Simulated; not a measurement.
Geometry relaxation of C (part 1 of 3)

- system: C (P-1, 4 atoms in the cell)
- method: DFT PBE, scalar-relativistic, plane waves, PAW, no spin polarisation

The structure was made by a generator, so it may or may not be a known phase. Figures and captions count atoms from 1; the log counts them from 0 in places.

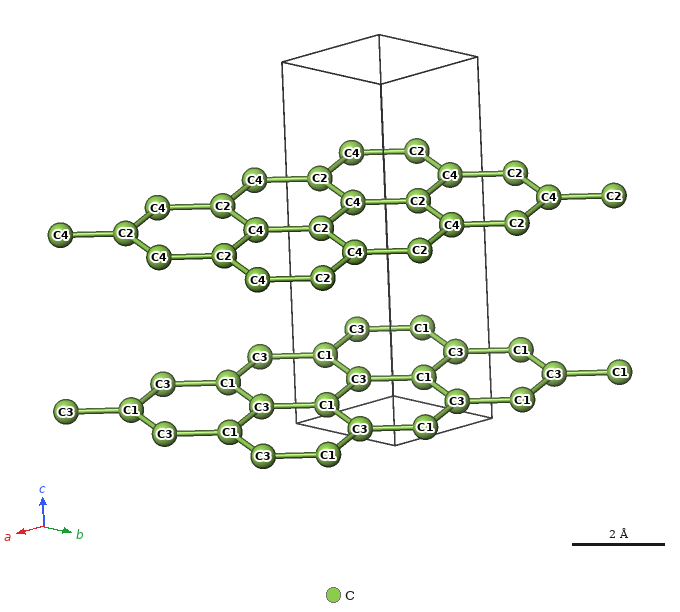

*The starting structure (ball-and-stick view of the reduced cell, repeated 4 × 3 × 1, seen at an oblique angle; atoms are numbered from 1 in the order of the input).*

### Input
```yaml
crystal:
  lattice:
    - [2.4666279182, 7.37785e-05, 0.0108106639]
    - [1.2332663372, 2.1361892101, 0.0075048537]
    - [0.4929372349, 0.1049582259, 8.5366721049]
  atoms:
    - { symbol: C, position: [0.7144444781, 0.674791507, 0.2485508874] }
    - { symbol: C, position: [0.6188924411, 0.6585500235, 0.7514498152] }
    - { symbol: C, position: [0.3811075589, 0.3414499765, 0.2485501848] }
    - { symbol: C, position: [0.2855555219, 0.325208493, 0.7514491126] }
basis:
  ecutwfc: 420
kpoints:
  mp_grid: { grid: [16, 16, 4] }
hamiltonian:
  xc: pbe
scf:
  occupations: { method: gaussian, width: 0.01 }
output:
  forces: true
  stress: true
  eigenvalues: true
relax:
  adjacent_minimum: "off"
  f_tol: 0.01
  max_steps: 80
  cell: { stress_tol: 0.05 }
```

Launch command:
```bash
dft run input.yaml --threads 1 --pin off --max-ram 2560MiB --backend cpu --events-out ev --progress --plain --runs-dir out
```

### Log
```
Engine: dft, aarch64-unknown-linux-gnu
Pseudopotentials: kind: paw
Pseudopotential: C, paw, valence charge 4, recommended cutoff 420 eV (normal), C.paw
Functional definition: PBE
  parameter kappa = 0.804
  parameter beta = 0.06672455060314922
  exchange = pbe_x(kappa = kappa, mu = beta*pi^2/3)
  correlation = pbe_c(beta = beta)
Crystal: 4 atoms, lattice volume = 44.969 Å³
Basis set: ecut = 420 eV, 849 PW (Γ), exchange–correlation on 36×36×120 points (8 copies of the dense FFT grid, shifted against one another)
Bands: 12, of which v1, the nominal top of the filled ones, is band 8 counted from 1 (7 counted from 0)
Symmetry: 2 space group operations
Space group: P-1 (ITA 2), of the structure as read, at distance tolerance 3.6e-5 Å
k-points: 516 of 1024
Non-local potential: C, projectors of the file, l = 0: 2, l = 1: 2, l = 2: 1
PAW form: soft (Blöchl's): semilocal exchange-correlation on the pseudo side does not see the compensation charge
PAW one-centre angular grid: C, 110 points (default); XC on 64 Gauss nodes
Initial density: superposition of atomic densities (neutral atoms: chi_scale 0, normalization atom), corrected by the library's trained network
Initial wavefunctions: pseudopotential atomic-orbital guess
Functional: x = pbe(κ = 0.804, μ = 0.2195149727645171), c = pbe(β = 0.06672455060314922)
SCF iter   1: F=—  HF=-1003.777620 eV  |F-HF|=—  |Δ(HF+E_count)|=         —  Δρ=4.09e-3  dr2=8.92e-3  ethr=1.77e-3  ⟨swp⟩=6.1  Hψ=37415  notcnv=0
preconditioner: auto → none  [insulator: Δε(μ)=0.979 eV  Ē_g=15.345 eV  σ=0.010 eV  W_gap=1.00  n_scr=6 (ndim 8)  ℏωp=22.1 eV  f_vac=0.234  D(μ)=0.00/eV (n_scr^D=0)  ε∞_Penn≈3.1]
SCF iter   2: F=—  HF=-1003.775994 eV  |F-HF|=—  |Δ(HF+E_count)|=   1.63e-3  Δρ=1.71e-3  dr2=7.97e-4  ethr=5.57e-5  ⟨swp⟩=2.8  Hψ=16138  notcnv=0
SCF iter   3: F=—  HF=-1003.776430 eV  |F-HF|=—  |Δ(HF+E_count)|=   4.36e-4  Δρ=4.34e-4  dr2=2.29e-5  ethr=4.98e-6  ⟨swp⟩=2.9  Hψ=12901  notcnv=0
SCF iter   4: F=—  HF=-1003.776499 eV  |F-HF|=—  |Δ(HF+E_count)|=   6.91e-5  Δρ=2.87e-5  dr2=1.23e-7  ethr=1.43e-7  ⟨swp⟩=2.7  Hψ=11700  notcnv=0
iter 5 did not close the SCF: its close was put off for the readings that it lacked (scf_convergence_deferred on its scf_iter line)
SCF iter   5: F=-1003.776499 eV  HF=-1003.776499 eV  |F-HF|=4.52e-8  |Δ(HF+E_count)|=   3.65e-7  Δρ=7.78e-6  dr2=5.44e-8  ethr=7.71e-10  ⟨swp⟩=2.1  Hψ=10497  notcnv=0
SCF iter   6: F=-1003.776499 eV  HF=-1003.776499 eV  |F-HF|=1.93e-9  |Δ(HF+E_count)|=   1.38e-8  Δρ=1.83e-6  dr2=3.29e-9  ethr=3.40e-10  ⟨swp⟩=2.9  Hψ=23449  notcnv=0
SCF 1 converged in 6 iterations: F = -1003.776499 eV  dr2 = 3.29e-9
  greatest PAW one-centre occupation: 0.672 electrons in one spin orbital (limit 2), on the C atom at site 2 (counted from 0), in its partial waves of l = 0
relax step   1: F+E_penalty+E_count = -1003.77649944 eV  Δ(F+E_penalty+E_count) = +0.000e0 eV  max|allowed force component| = 1.824e-3 eV/Å  Δτ_max = 0.0000 Å  P = -0.014 GPa  Ω = 44.969 Å³  (6 SCF iters, dr2 threshold 1.00e-7 eV, accepted)
Crystal: 4 atoms, lattice volume = 45.115 Å³
Initial density: handed on by an earlier stage of this run
Initial wavefunctions: those handed on with the density
iter 1 solved again at ethr=4.14e-6 eV; its pass at ethr=3.10e-3 eV (dr2=6.63e-4 eV) is discarded
SCF iter   1: F=—  HF=-1003.776364 eV  |F-HF|=—  |Δ(HF+E_count)|=         —  Δρ=1.79e-3  dr2=6.29e-4  ethr=4.14e-6  ⟨swp⟩=2.3  Hψ=51022  notcnv=0
preconditioner: auto → none  [insulator: Δε(μ)=0.984 eV  Ē_g=15.295 eV  σ=0.010 eV  W_gap=1.00  n_scr=6 (ndim 8)  ℏωp=22.1 eV  f_vac=0.248  D(μ)=0.00/eV (n_scr^D=0)  ε∞_Penn≈3.1]
SCF iter   2: F=—  HF=-1003.776205 eV  |F-HF|=—  |Δ(HF+E_count)|=   1.59e-4  Δρ=8.02e-4  dr2=1.02e-4  ethr=3.93e-6  ⟨swp⟩=2.1  Hψ=9789  notcnv=0
SCF iter   3: F=—  HF=-1003.776197 eV  |F-HF|=—  |Δ(HF+E_count)|=   7.30e-6  Δρ=1.63e-4  dr2=3.32e-5  ethr=6.35e-7  ⟨swp⟩=2.6  Hψ=9832  notcnv=0
SCF iter   4: F=—  HF=-1003.776201 eV  |F-HF|=—  |Δ(HF+E_count)|=   3.23e-6  Δρ=7.14e-5  dr2=9.59e-7  ethr=2.07e-7  ⟨swp⟩=2.1  Hψ=9756  notcnv=0
SCF iter   5: F=-1003.776201 eV  HF=-1003.776201 eV  |F-HF|=3.15e-9  |Δ(HF+E_count)|=   3.22e-8  Δρ=9.42e-6  dr2=1.52e-8  ethr=3.70e-10  ⟨swp⟩=3.4  Hψ=26983  notcnv=0
SCF 2 converged in 5 iterations: F = -1003.776201 eV  dr2 = 1.52e-8
relax step   2: F+E_penalty+E_count = -1003.77620064 eV  Δ(F+E_penalty+E_count) = +2.988e-4 eV  max|allowed force component| = 1.240e-3 eV/Å  Δτ_max = 0.0062 Å  P = +0.012 GPa  Ω = 45.115 Å³  energy of the carried Pulay correction = -4.444e-4 eV  (5 SCF iters, dr2 threshold 5.92e-8 eV, accepted)
Crystal: 4 atoms, lattice volume = 45.519 Å³
Basis set: ecut = 420 eV, 863 PW (Γ), exchange–correlation on 36×36×120 points (8 copies of the dense FFT grid, shifted against one another)
iter 1 solved again at ethr=4.27e-5 eV; its pass at ethr=3.10e-3 eV (dr2=6.83e-3 eV) is discarded
SCF iter   1: F=—  HF=-1003.777069 eV  |F-HF|=—  |Δ(HF+E_count)|=         —  Δρ=6.00e-3  dr2=7.02e-3  ethr=4.27e-5  ⟨swp⟩=1.5  Hψ=51422  notcnv=0
preconditioner: auto → none  [insulator: Δε(μ)=1.002 eV  Ē_g=15.273 eV  σ=0.010 eV  W_gap=1.00  n_scr=6 (ndim 8)  ℏωp=22.0 eV  f_vac=0.255  D(μ)=0.00/eV (n_scr^D=0)  ε∞_Penn≈3.1]
SCF iter   2: F=—  HF=-1003.775343 eV  |F-HF|=—  |Δ(HF+E_count)|=   1.73e-3  Δρ=2.64e-3  dr2=1.19e-3  ethr=4.27e-5  ⟨swp⟩=3.0  Hψ=11709  notcnv=0
SCF iter   3: F=—  HF=-1003.775320 eV  |F-HF|=—  |Δ(HF+E_count)|=   2.27e-5  Δρ=7.08e-4  dr2=6.44e-4  ethr=7.43e-6  ⟨swp⟩=2.9  Hψ=12060  notcnv=0
SCF iter   4: F=—  HF=-1003.775149 eV  |F-HF|=—  |Δ(HF+E_count)|=   1.71e-4  Δρ=2.56e-4  dr2=9.74e-6  ethr=4.03e-6  ⟨swp⟩=2.1  Hψ=10411  notcnv=0
SCF iter   5: F=—  HF=-1003.775160 eV  |F-HF|=—  |Δ(HF+E_count)|=   1.16e-5  Δρ=1.91e-5  dr2=5.66e-8  ethr=6.09e-8  ⟨swp⟩=2.4  Hψ=11047  notcnv=0
SCF iter   6: F=-1003.775160 eV  HF=-1003.775160 eV  |F-HF|=5.31e-9  |Δ(HF+E_count)|=   6.66e-8  Δρ=5.26e-6  dr2=2.80e-9  ethr=1.91e-10  ⟨swp⟩=6.1  Hψ=30306  notcnv=0
SCF 3 converged in 6 iterations: F = -1003.775160 eV  dr2 = 2.80e-9
relax step   3: F+E_penalty+E_count = -1003.77516043 eV  Δ(F+E_penalty+E_count) = +1.040e-3 eV  max|allowed force component| = 9.773e-4 eV/Å  Δτ_max = 0.0208 Å  P = +0.020 GPa  Ω = 45.519 Å³  energy of the carried Pulay correction = -1.667e-3 eV  (6 SCF iters, dr2 threshold 3.06e-8 eV, accepted)
Initial wavefunctions: pseudopotential atomic-orbital guess (no wavefunctions were taken with the density)
iter 1 solved again at ethr=7.70e-8 eV; its pass at ethr=3.10e-3 eV (dr2=1.23e-5 eV) is discarded
SCF iter   1: F=—  HF=-1003.776997 eV  |F-HF|=—  |Δ(HF+E_count)|=         —  Δρ=8.64e-5  dr2=4.89e-7  ethr=7.70e-8  ⟨swp⟩=3.6  Hψ=57527  notcnv=0
preconditioner: auto → none  [insulator: Δε(μ)=1.003 eV  Ē_g=15.289 eV  σ=0.010 eV  W_gap=1.00  n_scr=6 (ndim 8)  ℏωp=22.0 eV  f_vac=0.252  D(μ)=0.00/eV (n_scr^D=0)  ε∞_Penn≈3.1]
SCF iter   2: F=—  HF=-1003.777007 eV  |F-HF|=—  |Δ(HF+E_count)|=   1.03e-5  Δρ=4.34e-5  dr2=1.05e-7  ethr=3.06e-9  ⟨swp⟩=2.2  Hψ=11755  notcnv=0
SCF iter   3: F=—  HF=-1003.777008 eV  |F-HF|=—  |Δ(HF+E_count)|=   7.82e-7  Δρ=5.11e-6  dr2=5.77e-9  ethr=6.54e-10  ⟨swp⟩=2.1  Hψ=10240  notcnv=0
SCF iter   4: F=—  HF=-1003.777008 eV  |F-HF|=—  |Δ(HF+E_count)|=   1.10e-8  Δρ=1.44e-6  dr2=3.00e-9  ethr=3.61e-11  ⟨swp⟩=2.2  Hψ=9875  notcnv=0
SCF iter   5: F=—  HF=-1003.777008 eV  |F-HF|=—  |Δ(HF+E_count)|=  4.28e-10  Δρ=5.25e-7  dr2=6.02e-11  ethr=1.88e-11  ⟨swp⟩=2.2  Hψ=8383  notcnv=0
SCF iter   6: F=-1003.777008 eV  HF=-1003.777008 eV  |F-HF|=9.44e-12  |Δ(HF+E_count)|=  2.76e-10  Δρ=1.82e-7  dr2=1.47e-11  ethr=1.00e-12  ⟨swp⟩=5.0  Hψ=22559  notcnv=0
SCF 4 converged in 6 iterations: F = -1003.777008 eV  dr2 = 1.47e-11
relax step   4: F+E_penalty+E_count = -1003.77700767 eV  Δ(F+E_penalty+E_count) = -1.847e-3 eV  max|allowed force component| = 1.033e-3 eV/Å  Δτ_max = 0.0000 Å  P = +0.077 GPa  Ω = 45.519 Å³  stress off target by 1.08e-1 GPa  SCF on the basis re-selected at this cell (its energy is not comparable with the rows above)  (6 SCF iters)
basis re-selected at this cell: Δ(F+E_penalty+E_count) = -1.847e-3 eV, ΔP = +0.057 GPa vs the last step (what re-selecting the basis moved, of the pressure what is left beyond the Pulay correction that the steps carried, after the strain that the cell walked since its last selection, with what the two solves' SCF thresholds leave and, on support functions, any second-order correction that the steps lacked; it is no measure of the basis error at this ecutwfc). This SCF's stress stands 1.08e-1 GPa from its target on what of the cell is left free (relax.cell.stress_tol is 5.00e-2 GPa) and its largest allowed force component is 1.03e-3 eV/Å (relax.f_tol is 1.00e-2 eV/Å): not within both, so this SCF does not close the relaxation
Crystal: 4 atoms, lattice volume = 45.932 Å³
Basis set: ecut = 420 eV, 871 PW (Γ), exchange–correlation on 36×36×120 points (8 copies of the dense FFT grid, shifted against one another)
iter 1 solved again at ethr=6.50e-5 eV; its pass at ethr=3.10e-3 eV (dr2=1.04e-2 eV) is discarded
SCF iter   1: F=—  HF=-1003.778813 eV  |F-HF|=—  |Δ(HF+E_count)|=         —  Δρ=7.64e-3  dr2=1.07e-2  ethr=6.50e-5  ⟨swp⟩=1.3  Hψ=51585  notcnv=0
preconditioner: auto → none  [insulator: Δε(μ)=1.020 eV  Ē_g=15.258 eV  σ=0.010 eV  W_gap=1.00  n_scr=6 (ndim 8)  ℏωp=21.9 eV  f_vac=0.257  D(μ)=0.00/eV (n_scr^D=0)  ε∞_Penn≈3.1]
SCF iter   2: F=—  HF=-1003.776221 eV  |F-HF|=—  |Δ(HF+E_count)|=   2.59e-3  Δρ=3.40e-3  dr2=1.75e-3  ethr=6.50e-5  ⟨swp⟩=2.9  Hψ=10871  notcnv=0
SCF iter   3: F=—  HF=-1003.776022 eV  |F-HF|=—  |Δ(HF+E_count)|=   1.99e-4  Δρ=4.87e-4  dr2=2.53e-4  ethr=1.09e-5  ⟨swp⟩=3.0  Hψ=12286  notcnv=0  defer=1
SCF iter   4: F=—  HF=-1003.775962 eV  |F-HF|=—  |Δ(HF+E_count)|=   6.02e-5  Δρ=2.40e-4  dr2=1.97e-5  ethr=1.58e-6  ⟨swp⟩=2.1  Hψ=10421  notcnv=0
SCF iter   5: F=—  HF=-1003.775967 eV  |F-HF|=—  |Δ(HF+E_count)|=   5.54e-6  Δρ=4.61e-5  dr2=6.23e-7  ethr=1.23e-7  ⟨swp⟩=2.5  Hψ=9793  notcnv=0
SCF iter   6: F=-1003.775967 eV  HF=-1003.775967 eV  |F-HF|=6.96e-9  |Δ(HF+E_count)|=   3.60e-8  Δρ=7.51e-6  dr2=6.02e-9  ethr=1.83e-10  ⟨swp⟩=3.8  Hψ=27987  notcnv=0
SCF 5 converged in 6 iterations: F = -1003.775967 eV  dr2 = 6.02e-9
relax step   5: F+E_penalty+E_count = -1003.77596732 eV  Δ(F+E_penalty+E_count) = +1.040e-3 eV  max|allowed force component| = 1.367e-3 eV/Å  Δτ_max = 0.0270 Å  P = +0.041 GPa  Ω = 45.932 Å³  energy of the carried Pulay correction = -1.256e-3 eV  (6 SCF iters, dr2 threshold 2.93e-8 eV, accepted)
Crystal: 4 atoms, lattice volume = 46.079 Å³
iter 1 solved again at ethr=1.93e-5 eV; its pass at ethr=3.10e-3 eV (dr2=3.09e-3 eV) is discarded
SCF iter   1: F=—  HF=-1003.776339 eV  |F-HF|=—  |Δ(HF+E_count)|=         —  Δρ=4.19e-3  dr2=3.09e-3  ethr=1.93e-5  ⟨swp⟩=2.1  Hψ=50153  notcnv=0
preconditioner: auto → none  [insulator: Δε(μ)=1.026 eV  Ē_g=15.264 eV  σ=0.010 eV  W_gap=1.00  n_scr=6 (ndim 8)  ℏωp=21.9 eV  f_vac=0.257  D(μ)=0.00/eV (n_scr^D=0)  ε∞_Penn≈3.1]
SCF iter   2: F=—  HF=-1003.775612 eV  |F-HF|=—  |Δ(HF+E_count)|=   7.27e-4  Δρ=1.92e-3  dr2=5.41e-4  ethr=1.93e-5  ⟨swp⟩=1.8  Hψ=7715  notcnv=0
SCF iter   3: F=—  HF=-1003.775536 eV  |F-HF|=—  |Δ(HF+E_count)|=   7.54e-5  Δρ=1.79e-4  dr2=2.42e-5  ethr=3.38e-6  ⟨swp⟩=2.5  Hψ=10755  notcnv=0  defer=1
SCF iter   4: F=—  HF=-1003.775541 eV  |F-HF|=—  |Δ(HF+E_count)|=   5.16e-6  Δρ=8.72e-5  dr2=1.11e-5  ethr=1.51e-7  ⟨swp⟩=2.6  Hψ=11702  notcnv=0
SCF iter   5: F=—  HF=-1003.775539 eV  |F-HF|=—  |Δ(HF+E_count)|=   2.18e-6  Δρ=3.27e-5  dr2=1.32e-6  ethr=6.97e-8  ⟨swp⟩=2.1  Hψ=7665  notcnv=0
SCF iter   6: F=—  HF=-1003.775539 eV  |F-HF|=—  |Δ(HF+E_count)|=   1.22e-7  Δρ=6.32e-6  dr2=3.30e-8  ethr=8.22e-9  ⟨swp⟩=2.3  Hψ=8503  notcnv=0
SCF iter   7: F=-1003.775539 eV  HF=-1003.775539 eV  |F-HF|=2.88e-10  |Δ(HF+E_count)|=   4.20e-9  Δρ=9.45e-7  dr2=4.96e-10  ethr=5.47e-11  ⟨swp⟩=5.1  Hψ=23343  notcnv=0
SCF 6 converged in 7 iterations: F = -1003.775539 eV  dr2 = 4.96e-10
relax step   6: F+E_penalty+E_count = -1003.77553909 eV  Δ(F+E_penalty+E_count) = +4.282e-4 eV  max|allowed force component| = 1.068e-3 eV/Å  Δτ_max = 0.0151 Å  P = +0.003 GPa  Ω = 46.079 Å³  energy of the carried Pulay correction = -1.714e-3 eV  (7 SCF iters, dr2 threshold 8.75e-9 eV, accepted)
Crystal: 4 atoms, lattice volume = 46.147 Å³
Basis set: ecut = 420 eV, 873 PW (Γ), exchange–correlation on 36×36×120 points (8 copies of the dense FFT grid, shifted against one another)
iter 1 solved again at ethr=2.01e-5 eV; its pass at ethr=3.10e-3 eV (dr2=3.22e-3 eV) is discarded
```

Cost: the PBE cell relaxation behind this (4 atoms in its input) needed 3.2 min on one thread of Arm Neoverse V2, with a peak memory of 0.54 GiB. The host was shared, and the program was a development build.
